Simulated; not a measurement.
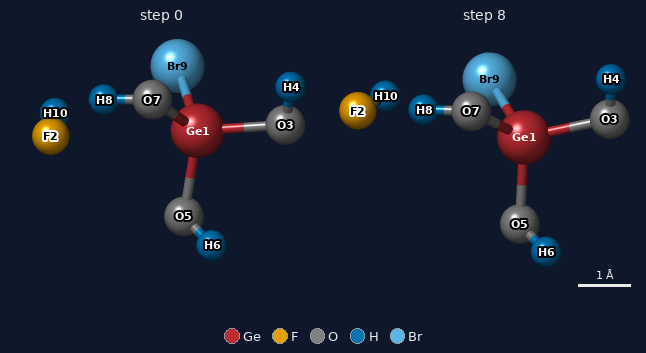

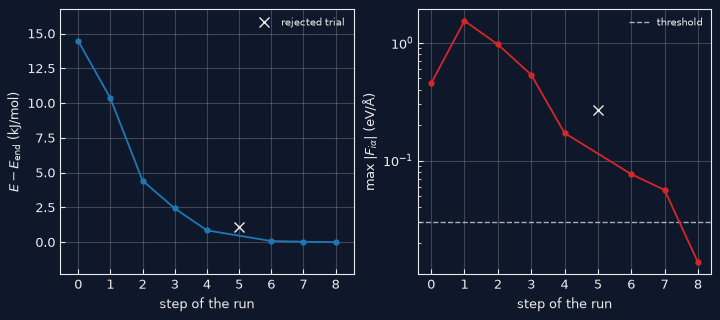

First and last geometry of a relaxation of GeH4O3BrF, with the history of the run. The picture is a ball-and-stick view, seen at a tilt.

The run was meant to prepare an end point of a later path (reaction) calculation, from a guessed geometry; whether the relaxed structure still is that end point isn't judged here.

The calculation used RKS PBE/def2-SVP. Set-up: no spin polarisation; force threshold 0.03 eV/Å; at most 50 steps.

Read the history and describe the run.

Answer. It converged. After 7 accepted moves (8 points after the start) the energy has fallen by 14.5 kJ/mol. The largest force component goes from 0.45 to 0.014 eV/Å. The line search rejected the trial step at point 5 of the run, counted from 0. The atom that moves furthest after the best rigid fit is F2 (0.59 Å). Largest moves by element: F 0.59 Å, H 0.38 Å, Br 0.34 Å, O 0.29 Å, Ge 0.15 Å. Some distances before and after: Br9–H10 2.741 → 2.290 Å, Ge1–Br9 2.386 → 2.358 Å, F2–H10 0.934 → 0.954 Å, O7–H8 0.981 → 0.990 Å. Among the angles between lasting bonds that change: O7–Ge1–Br9 113.3° → 108.6°, O3–Ge1–Br9 109.7° → 112.9°, O3–Ge1–O7 105.0° → 107.6°. The run took 13 s on 4 threads of Intel(R) Xeon(R) 6975P-C (Granite Rapids), with other jobs on the host, peak memory 0.24 GiB.

```tsv
step	E − E(0), kJ/mol	largest force component, eV/Å	note
0	0.00	0.4531	
1	-4.12	1.5456	
2	-10.05	0.9728	
3	-12.04	0.5376	
4	-13.62	0.1715	
5	-13.38	0.2670	rejected
6	-14.39	0.0765	
7	-14.44	0.0561	
8	-14.47	0.0136
```
